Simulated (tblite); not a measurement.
Geometry relaxation, with input and output: C₅H₉FGeO₂ (part 1 of 2)

System: C₅H₉FGeO₂.
Method: GFN2-xTB geometry optimisation, gas phase (tblite 0.8.0).

It belongs to a series of runs on one base structure; here: GeH2 inserted into a C-C bond.

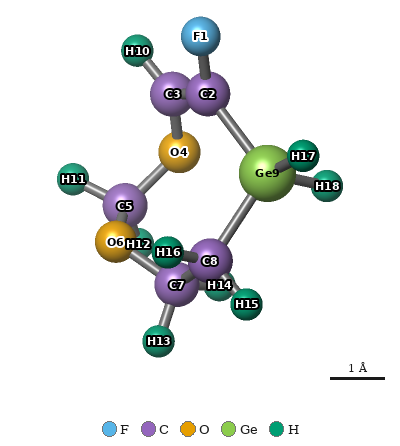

Fig. 1: The starting structure (ball-and-stick view, seen at a tilt; atoms are numbered from 1 in the order of the input). Sticks mark near contacts. Bond lengths as drawn: C–C 1.34 to 1.53 Å, C–F 1.35 Å, C–Ge 1.92 to 1.95 Å, C–H 1.07 to 1.12 Å, C–O 1.39 to 1.42 Å and Ge–H 1.55 to 1.56 Å.

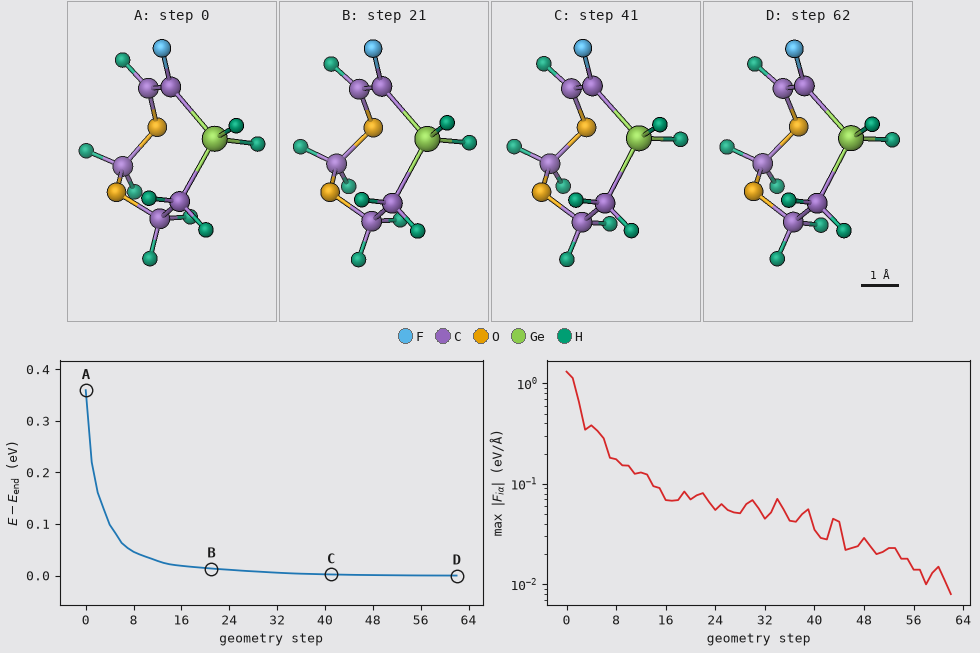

Fig. 2: Frames of the relaxation (ball-and-stick view, seen at a tilt) above the curves, on which the letters mark them (steps are counted from 0).

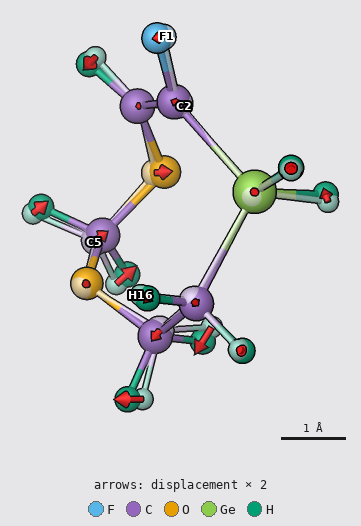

Fig. 3: Start (faint) and end (solid) with the displacements as red arrows, magnified 2 times (ball-and-stick view, seen at a tilt). The two geometries are laid on each other by the best rigid fit. H13 moves most after the best rigid fit: 0.28 Å. Largest moves by element: H 0.28 Å, O 0.17 Å, C 0.14 Å, F 0.10 Å, Ge 0.06 Å. Among the contacts that change: Ge9–H17 1.556 → 1.504 Å, Ge9–H18 1.549 → 1.501 Å, C2–Ge9 1.919 → 1.958 Å, C5–O6 1.422 → 1.383 Å. Among the angles that change: C3–O4–C5 122.0° → 113.8°, C2–C3–H10 120.0° → 127.2°, O4–C5–H12 111.1° → 105.1°. The energy falls by 0.360 eV in 62 geometry steps. The largest force component goes from 1.3 to 0.008 eV/Å. (Atoms are counted from 1 in the order of the input.)

These pictures come from the run below.

Input:
```
{"job": {"kind": "relax", "xc": "GFN2-xTB", "basis": "xTB"}, "charge": 0, "multiplicity": 1}
F      2.347400     2.139900    -0.816200
C      1.588600     1.221300    -0.173700
C      2.034500    -0.042300    -0.078300
O      1.279900    -0.996300     0.584900
C      0.505500    -1.962400    -0.112500
O     -0.500100    -1.313600    -0.880500
C     -1.480200    -0.732600    -0.041100
C     -1.561500     0.775200    -0.282300
Ge    -0.099400     1.735400     0.579900
H      2.953500    -0.322100    -0.549300
H      1.165300    -2.526400    -0.812900
H      0.063800    -2.702800     0.589000
H     -2.464500    -1.184900    -0.297800
H     -1.335200    -0.922100     1.052100
H     -2.525300     1.163400     0.133500
H     -1.557200     0.981600    -1.364900
H     -0.307300     3.261900     0.359300
H     -0.116500     1.433000     2.099200
```

The first line tells a small driver script what to run in tblite; the rest is the geometry in Å.

Launch command:
```bash
OMP_NUM_THREADS=1 python <driver script> task.json out
```

What the program printed:
```
step      E/eV     max force
  0    -817.27412    1.624
  1    -817.41387    1.200
  2    -817.47275    0.683
  3    -817.50447    0.459
  4    -817.53500    0.408
  5    -817.55221    0.350
  6    -817.57044    0.320
  7    -817.58029    0.238
  8    -817.58774    0.226
  9    -817.59277    0.165
 10    -817.59709    0.191
 11    -817.60111    0.174
 12    -817.60540    0.157
 13    -817.60916    0.147
 14    -817.61184    0.126
 15    -817.61356    0.092
 16    -817.61487    0.079
 17    -817.61608    0.078
 18    -817.61716    0.081
 19    -817.61815    0.088
 20    -817.61914    0.073
 21    -817.62013    0.079
 22    -817.62103    0.089
 23    -817.62181    0.081
 24    -817.62256    0.069
 25    -817.62338    0.078
 26    -817.62423    0.058
 27    -817.62497    0.068
 28    -817.62561    0.061
 29    -817.62625    0.069
 30    -817.62694    0.072
 31    -817.62763    0.066
 32    -817.62824    0.054
 33    -817.62880    0.054
 34    -817.62933    0.072
 35    -817.62981    0.057
 36    -817.63019    0.047
 37    -817.63049    0.054
 38    -817.63078    0.055
 39    -817.63110    0.057
 40    -817.63140    0.038
 41    -817.63165    0.039
 42    -817.63186    0.032
 43    -817.63208    0.046
 44    -817.63230    0.043
 45    -817.63249    0.028
 46    -817.63263    0.025
 47    -817.63274    0.026
 48    -817.63286    0.032
 49    -817.63298    0.025
 50    -817.63308    0.032
 51    -817.63318    0.032
 52    -817.63327    0.025
 53    -817.63337    0.025
 54    -817.63347    0.022
 55    -817.63354    0.022
 56    -817.63361    0.018
 57    -817.63365    0.015
 58    -817.63369    0.012
 59    -817.63372    0.014
 60    -817.63375    0.015
 61    -817.63378    0.013
 62    -817.63380    0.009
```

Trajectory as extended XYZ (Å, eV, eV/Å), 27 of the 63 frames kept, from step=0 to step=62:
```
18
Properties=species:S:1:pos:R:3:forces:R:3 step=0 energy=-817.27412
F     2.3474    2.1399   -0.8162   -0.0800  -0.1380   0.1760
C     1.5886    1.2213   -0.1737    0.6520  -1.0900  -0.0060
C     2.0345   -0.0423   -0.0783   -0.9220   0.4670  -0.4580
O     1.2799   -0.9963    0.5849   -0.1960   0.0920   0.7460
C     0.5055   -1.9624   -0.1125    0.3800   0.5630  -1.3110
O    -0.5001   -1.3136   -0.8805    0.7500  -0.7970   1.2000
C    -1.4802   -0.7326   -0.0411   -1.1120   0.2280   0.1260
C    -1.5615    0.7752   -0.2823   -0.8670   0.1060  -0.0090
Ge   -0.0994    1.7354    0.5799   -0.3660   0.9290   0.8310
H     2.9535   -0.3221   -0.5493    0.4170  -0.4800  -0.1210
H     1.1653   -2.5264   -0.8129   -0.3900   0.3280   0.0300
H     0.0638   -2.7028    0.5890    0.3280   0.7190   0.0520
H    -2.4645   -1.1849   -0.2978    0.3610   0.0390  -0.0470
H    -1.3352   -0.9221    1.0521    0.2630  -0.0060  -0.7730
H    -2.5253    1.1634    0.1335    0.6100  -0.3270  -0.3680
H    -1.5572    0.9816   -1.3649   -0.0840  -0.1630   0.3570
H    -0.3073    3.2619    0.3593    0.1920  -0.6210   0.1320
H    -0.1165    1.4330    2.0992    0.0650   0.1500  -0.5550
18
Properties=species:S:1:pos:R:3:forces:R:3 step=2 energy=-817.47275
F     2.3445    2.1335   -0.8097    0.0350  -0.0590   0.0430
C     1.5969    1.2087   -0.1726   -0.1460  -0.5400   0.2410
C     2.0180   -0.0539   -0.0946   -0.1850   0.1810  -0.2130
O     1.2754   -0.9904    0.6066    0.0290   0.1010   0.0570
C     0.5156   -1.9454   -0.1399    0.1140   0.0930   0.6550
O    -0.4846   -1.3335   -0.8469   -0.4590   0.2380  -0.1240
C    -1.5077   -0.7255   -0.0375    0.2270   0.0240  -0.0820
C    -1.5824    0.7771   -0.2822    0.3300  -0.0640   0.0720
Ge   -0.1093    1.7623    0.6042   -0.0260  -0.0340   0.0140
H     2.9609   -0.3382   -0.5502   -0.0510  -0.3940   0.0280
H     1.1556   -2.5160   -0.8170    0.0450   0.1850  -0.3430
H     0.0790   -2.6748    0.5887    0.4420   0.5210   0.0140
H    -2.4569   -1.1864   -0.3016   -0.1850  -0.1990  -0.2080
H    -1.3268   -0.9224    1.0273    0.0980  -0.0230  -0.1240
H    -2.5115    1.1545    0.1228   -0.3310   0.0350  -0.0120
H    -1.5607    0.9762   -1.3540   -0.0840  -0.0620   0.0230
H    -0.3004    3.2419    0.3641    0.1180  -0.1170   0.0910
H    -0.1143    1.4387    2.0811    0.0320   0.1140  -0.1330
18
Properties=species:S:1:pos:R:3:forces:R:3 step=5 energy=-817.55221
F     2.3391    2.1169   -0.7970   -0.0760  -0.0680   0.0610
C     1.5868    1.1873   -0.1588    0.0620   0.1020  -0.0930
C     2.0067   -0.0675   -0.1169    0.1250  -0.0140   0.1430
O     1.2753   -0.9784    0.6197    0.0050   0.0550  -0.0800
C     0.5326   -1.9188   -0.1213   -0.0830   0.0900  -0.2530
O    -0.5008   -1.3298   -0.8407    0.2280  -0.0120  -0.1210
C    -1.5120   -0.7248   -0.0450   -0.0840  -0.0790  -0.0010
C    -1.5765    0.7786   -0.2736   -0.2350   0.0020  -0.0270
Ge   -0.1137    1.7640    0.6105    0.0570  -0.2340  -0.1690
H     2.9533   -0.3825   -0.5479   -0.1480  -0.2200  -0.0470
H     1.1496   -2.4849   -0.8426   -0.0340   0.3370   0.0250
H     0.1213   -2.6252    0.6043    0.0860  -0.0740   0.3310
H    -2.4642   -1.2001   -0.3202    0.0440   0.0510  -0.0400
H    -1.3147   -0.9261    1.0102   -0.0450  -0.0670   0.1080
H    -2.5275    1.1503    0.1138   -0.0180  -0.0260  -0.0290
H    -1.5687    0.9684   -1.3474    0.0090   0.0100  -0.0050
H    -0.2853    3.2274    0.3741    0.0910   0.1160   0.0190
H    -0.1102    1.4514    2.0671    0.0170   0.0320   0.1790
18
Properties=species:S:1:pos:R:3:forces:R:3 step=7 energy=-817.58029
F     2.3329    2.1063   -0.7880    0.0680   0.1780  -0.1000
C     1.5857    1.1792   -0.1572    0.1330   0.0180  -0.1190
C     2.0094   -0.0725   -0.1181    0.1070   0.0000   0.1540
O     1.2749   -0.9684    0.6209   -0.0950   0.0280   0.0500
C     0.5345   -1.9013   -0.1223   -0.1290  -0.1060  -0.0500
O    -0.4978   -1.3253   -0.8469    0.0730   0.0450   0.0950
C    -1.5166   -0.7297   -0.0492   -0.0470  -0.0010   0.0390
C    -1.5868    0.7774   -0.2715   -0.1820  -0.1250  -0.0900
Ge   -0.1124    1.7487    0.6027   -0.0430   0.0250   0.0750
H     2.9393   -0.4215   -0.5505   -0.0210  -0.1010  -0.1070
H     1.1463   -2.4459   -0.8558    0.0900   0.1340   0.0200
H     0.1505   -2.6033    0.6331    0.0140  -0.0480   0.0000
H    -2.4661   -1.2046   -0.3333    0.0620   0.0350   0.0030
H    -1.3124   -0.9329    1.0086   -0.1170  -0.0640  -0.0270
H    -2.5400    1.1472    0.1081   -0.0170  -0.0100   0.0140
H    -1.5726    0.9653   -1.3452   -0.0030   0.0240  -0.0310
H    -0.2706    3.2272    0.3807    0.0970  -0.0430   0.0030
H    -0.1069    1.4605    2.0721    0.0080   0.0120   0.0700
18
Properties=species:S:1:pos:R:3:forces:R:3 step=10 energy=-817.59709
F     2.3366    2.1183   -0.7941    0.0170   0.0110  -0.0470
C     1.5978    1.1784   -0.1675    0.0190   0.0260   0.0150
C     2.0220   -0.0741   -0.1042   -0.0150   0.0310  -0.0510
O     1.2645   -0.9586    0.6276   -0.0110   0.0930   0.0770
C     0.5287   -1.8982   -0.1220    0.1260   0.0910   0.1110
O    -0.4940   -1.3166   -0.8428   -0.0700  -0.0080   0.0320
C    -1.5224   -0.7331   -0.0490   -0.0280   0.0130  -0.0120
C    -1.6043    0.7686   -0.2765    0.0960   0.0870   0.0500
Ge   -0.1143    1.7390    0.6038    0.0480  -0.0240   0.0140
H     2.9288   -0.4541   -0.5630   -0.0170  -0.0330  -0.0100
H     1.1560   -2.4121   -0.8612    0.0740  -0.0120   0.0270
H     0.1657   -2.5998    0.6462   -0.0480  -0.0680  -0.1520
H    -2.4642   -1.2066   -0.3415   -0.0700  -0.0800  -0.0370
H    -1.3256   -0.9438    1.0072   -0.1000  -0.0220   0.0110
H    -2.5521    1.1444    0.1069   -0.0450  -0.0210   0.0000
H    -1.5763    0.9654   -1.3487   -0.0440  -0.0210  -0.0040
H    -0.2514    3.2227    0.3844    0.0640  -0.0600  -0.0060
H    -0.1043    1.4666    2.0826    0.0040  -0.0020  -0.0180
18
Properties=species:S:1:pos:R:3:forces:R:3 step=12 energy=-817.60540
F     2.3409    2.1278   -0.8030   -0.0490  -0.1300   0.0160
C     1.6081    1.1812   -0.1735   -0.0230   0.0530   0.0530
C     2.0284   -0.0729   -0.0998   -0.0480   0.0340  -0.0960
O     1.2567   -0.9448    0.6392    0.0660   0.0990  -0.0190
C     0.5348   -1.8902   -0.1143    0.0490   0.1110  -0.0180
O    -0.4960   -1.3131   -0.8350    0.0570  -0.0660  -0.0440
C    -1.5297   -0.7336   -0.0490   -0.0490  -0.0270  -0.0140
C    -1.6086    0.7695   -0.2762    0.0270   0.0440   0.0560
Ge   -0.1118    1.7335    0.6077    0.1150  -0.0790  -0.0710
H     2.9218   -0.4747   -0.5717   -0.0670   0.0160   0.0630
H     1.1687   -2.3939   -0.8605    0.0100   0.0500   0.1120
H     0.1693   -2.6046    0.6386   -0.0170  -0.0620  -0.0820
H    -2.4679   -1.2139   -0.3487   -0.0450  -0.0190  -0.0430
H    -1.3431   -0.9521    1.0064   -0.0820   0.0100   0.0550
H    -2.5613    1.1408    0.1063    0.0420  -0.0070  -0.0120
H    -1.5822    0.9639   -1.3508   -0.0260  -0.0180   0.0640
H    -0.2344    3.2138    0.3857    0.0320   0.0100  -0.0140
H    -0.1025    1.4695    2.0868    0.0080  -0.0220  -0.0080
18
Properties=species:S:1:pos:R:3:forces:R:3 step=14 energy=-817.61184
F     2.3422    2.1285   -0.8101   -0.0140  -0.0690  -0.0140
C     1.6150    1.1853   -0.1746   -0.0140   0.0140   0.0230
C     2.0298   -0.0697   -0.1023   -0.0500  -0.0020  -0.0350
O     1.2537   -0.9280    0.6477    0.0020   0.0020  -0.0450
C     0.5421   -1.8778   -0.1072   -0.0680   0.0020  -0.0550
O    -0.4959   -1.3132   -0.8308    0.0440  -0.0060  -0.0250
C    -1.5377   -0.7358   -0.0498   -0.0070  -0.0510  -0.0010
C    -1.6098    0.7712   -0.2726   -0.0320  -0.0930   0.0130
Ge   -0.1035    1.7253    0.6077    0.0230  -0.0150  -0.0290
H     2.9127   -0.4903   -0.5750   -0.0280   0.0450   0.0430
H     1.1805   -2.3761   -0.8533    0.0270   0.0780   0.0950
H     0.1721   -2.6108    0.6263    0.0400   0.0130   0.0050
H    -2.4736   -1.2208   -0.3576    0.0180   0.0520  -0.0430
H    -1.3627   -0.9582    1.0082   -0.0590   0.0140   0.0130
H    -2.5663    1.1379    0.1055    0.0810   0.0290   0.0240
H    -1.5886    0.9617   -1.3483    0.0070   0.0020   0.0660
H    -0.2184    3.2065    0.3859    0.0120   0.0180  -0.0180
H    -0.1003    1.4704    2.0888    0.0180  -0.0350  -0.0180
18
Properties=species:S:1:pos:R:3:forces:R:3 step=17 energy=-817.61608
F     2.3428    2.1232   -0.8172    0.0290   0.0210  -0.0440
C     1.6172    1.1880   -0.1735   -0.0090  -0.0200  -0.0290
C     2.0249   -0.0683   -0.1066   -0.0160  -0.0130   0.0320
O     1.2497   -0.9189    0.6494   -0.0680  -0.0190   0.0320
C     0.5408   -1.8705   -0.1061    0.0120  -0.0280   0.0290
O    -0.4945   -1.3124   -0.8312   -0.0490   0.0100   0.0050
C    -1.5422   -0.7419   -0.0507    0.0030   0.0090  -0.0060
C    -1.6109    0.7637   -0.2684    0.0390   0.0180   0.0130
Ge   -0.0985    1.7197    0.6053   -0.0570   0.0340   0.0230
H     2.9056   -0.4945   -0.5732    0.0280   0.0290  -0.0090
H     1.1923   -2.3583   -0.8415    0.0560  -0.0030  -0.0430
H     0.1781   -2.6124    0.6209    0.0070   0.0240   0.0470
H    -2.4761   -1.2201   -0.3688   -0.0110   0.0050  -0.0510
H    -1.3806   -0.9613    1.0102   -0.0160  -0.0390  -0.0200
H    -2.5615    1.1398    0.1094    0.0200   0.0180   0.0680
H    -1.5914    0.9603   -1.3409    0.0150  -0.0050  -0.0100
H    -0.2078    3.2035    0.3839   -0.0080  -0.0110  -0.0150
H    -0.0967    1.4667    2.0873    0.0230  -0.0310  -0.0220
18
Properties=species:S:1:pos:R:3:forces:R:3 step=19 energy=-817.61815
F     2.3451    2.1212   -0.8248   -0.0040  -0.0230  -0.0070
C     1.6178    1.1889   -0.1756   -0.0280   0.0030  -0.0370
C     2.0209   -0.0687   -0.1062    0.0170   0.0190   0.0370
O     1.2422   -0.9154    0.6522   -0.0060   0.0360   0.0230
C     0.5400   -1.8691   -0.1051    0.0480   0.0010   0.0200
O    -0.4961   -1.3120   -0.8309   -0.0060  -0.0530   0.0060
C    -1.5450   -0.7450   -0.0516   -0.0190   0.0310  -0.0170
C    -1.6097    0.7601   -0.2652    0.0240   0.0840   0.0100
Ge   -0.0998    1.7192    0.6055    0.0270   0.0040  -0.0070
H     2.9036   -0.4934   -0.5724   -0.0060   0.0080   0.0120
H     1.2033   -2.3481   -0.8369   -0.0070  -0.0200  -0.0480
H     0.1817   -2.6119    0.6219   -0.0180  -0.0030   0.0370
H    -2.4777   -1.2183   -0.3792   -0.0230  -0.0070  -0.0390
H    -1.3924   -0.9663    1.0099    0.0030  -0.0610  -0.0190
H    -2.5558    1.1426    0.1174   -0.0010  -0.0040   0.0540
H    -1.5915    0.9594   -1.3370    0.0060  -0.0040  -0.0200
H    -0.2028    3.2015    0.3812   -0.0280   0.0100  -0.0090
H    -0.0926    1.4616    2.0849    0.0210  -0.0220   0.0030
18
Properties=species:S:1:pos:R:3:forces:R:3 step=21 energy=-817.62013
F     2.3470    2.1175   -0.8326   -0.0230  -0.0330   0.0050
C     1.6158    1.1897   -0.1802   -0.0170   0.0210  -0.0280
C     2.0180   -0.0677   -0.1030    0.0310   0.0340   0.0210
O     1.2348   -0.9102    0.6562    0.0480   0.0420  -0.0100
C     0.5420   -1.8685   -0.1027    0.0070   0.0200   0.0000
O    -0.4982   -1.3157   -0.8301    0.0320  -0.0650   0.0090
C    -1.5485   -0.7458   -0.0536   -0.0060   0.0000  -0.0210
C    -1.6066    0.7619   -0.2616   -0.0210   0.0110  -0.0040
Ge   -0.0991    1.7201    0.6056    0.0770  -0.0080  -0.0150
H     2.9018   -0.4906   -0.5702   -0.0300  -0.0160   0.0370
H     1.2125   -2.3409   -0.8359   -0.0740  -0.0060   0.0120
H     0.1839   -2.6111    0.6256    0.0000  -0.0110   0.0020
H    -2.4805   -1.2162   -0.3919    0.0050   0.0290  -0.0150
H    -1.4029   -0.9754    1.0076   -0.0030  -0.0460  -0.0310
H    -2.5497    1.1452    0.1294    0.0020  -0.0110   0.0130
H    -1.5909    0.9585   -1.3344   -0.0120   0.0210   0.0040
H    -0.2012    3.2006    0.3779   -0.0380   0.0270   0.0020
H    -0.0870    1.4548    2.0823    0.0210  -0.0080   0.0180
18
Properties=species:S:1:pos:R:3:forces:R:3 step=24 energy=-817.62256
F     2.3477    2.1115   -0.8428    0.0150   0.0500  -0.0450
C     1.6124    1.1916   -0.1890    0.0400   0.0050   0.0010
C     2.0177   -0.0629   -0.0970    0.0010  -0.0070  -0.0170
O     1.2307   -0.9005    0.6605    0.0010  -0.0220   0.0070
C     0.5447   -1.8653   -0.0977   -0.0290   0.0070   0.0210
O    -0.4991   -1.3258   -0.8286   -0.0150   0.0260  -0.0100
C    -1.5519   -0.7476   -0.0590    0.0220  -0.0270  -0.0120
C    -1.6040    0.7635   -0.2575    0.0150  -0.0550   0.0060
Ge   -0.0919    1.7209    0.6048   -0.0370   0.0110   0.0150
H     2.8973   -0.4909   -0.5633    0.0300  -0.0290   0.0180
H     1.2144   -2.3330   -0.8339   -0.0360  -0.0220   0.0370
H     0.1887   -2.6096    0.6313    0.0280   0.0050  -0.0050
H    -2.4832   -1.2099   -0.4096    0.0050   0.0310  -0.0150
H    -1.4155   -0.9919    1.0002   -0.0160  -0.0070  -0.0200
H    -2.5430    1.1468    0.1448    0.0080  -0.0220  -0.0240
H    -1.5924    0.9610   -1.3307   -0.0310   0.0430   0.0250
H    -0.2042    3.2023    0.3749   -0.0290  -0.0020   0.0200
H    -0.0770    1.4463    2.0810    0.0290   0.0140  -0.0020
18
Properties=species:S:1:pos:R:3:forces:R:3 step=26 energy=-817.62423
F     2.3490    2.1112   -0.8545    0.0110   0.0400  -0.0370
C     1.6141    1.1944   -0.1958    0.0390   0.0000   0.0170
C     2.0186   -0.0596   -0.0941   -0.0080  -0.0210  -0.0350
O     1.2284   -0.8933    0.6644   -0.0340  -0.0130   0.0050
C     0.5443   -1.8609   -0.0925   -0.0010  -0.0120   0.0130
O    -0.4999   -1.3317   -0.8281   -0.0180   0.0490  -0.0190
C    -1.5535   -0.7517   -0.0644   -0.0080   0.0080  -0.0020
C    -1.6020    0.7599   -0.2540    0.0380   0.0170   0.0160
Ge   -0.0881    1.7212    0.6050   -0.0550  -0.0030   0.0040
H     2.8954   -0.4958   -0.5564    0.0550  -0.0170   0.0020
H     1.2122   -2.3273   -0.8282    0.0350  -0.0440   0.0020
H     0.1950   -2.6088    0.6348   -0.0030   0.0100   0.0310
H    -2.4850   -1.2026   -0.4247   -0.0250  -0.0120  -0.0320
H    -1.4277   -1.0056    0.9930   -0.0100   0.0040   0.0120
H    -2.5377    1.1452    0.1536   -0.0030  -0.0360  -0.0120
H    -1.5970    0.9670   -1.3253   -0.0180   0.0250   0.0150
H    -0.2082    3.2032    0.3748   -0.0260  -0.0200   0.0280
H    -0.0666    1.4417    2.0807    0.0300   0.0260  -0.0090
```

Run time: the GFN2-xTB geometry optimisation behind this (18 atoms in its input) took 0.83 s on one thread of Arm Neoverse N1, with a peak memory of 0.18 GiB. The host was shared with other jobs, which can slow a run.
